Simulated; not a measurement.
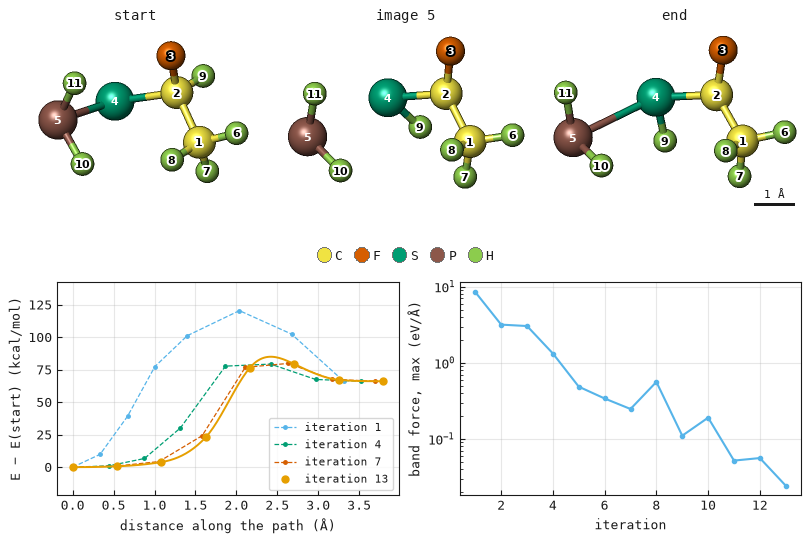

A nudged-elastic-band calculation for C2H6FPS. Images are numbered from 0 (start) to 7 (end). The plot follows the band through its iterations. A ball-and-stick model, seen at a tilt.

The calculation used RKS PBE0/def2-SVP. Set-up: 6 movable images; no climbing image; force threshold 0.03 eV/Å; iteration limit 60; starting path through a guess of the saddle point.

Question: Did the band converge, and can the barrier be trusted?

Answer: The run is converged, with reservations. The band converged in 13 iterations. The largest component of the band force went from 8.5 to 0.024 eV/Å. No image climbed, so unless symmetry puts the highest image on the saddle point, the true maximum along this path can be higher. The first iteration put the highest image at 120.5 kcal/mol. The highest point, image 5, lies 79.3 kcal/mol above the start and 13.1 kcal/mol above the end; the end is at +66.1 kcal/mol relative to the start.

Cost: 86 s on 2 threads of AMD EPYC 9R45 96-Core Processor (Zen 5), with other jobs on the host, peak memory 0.27 GiB.
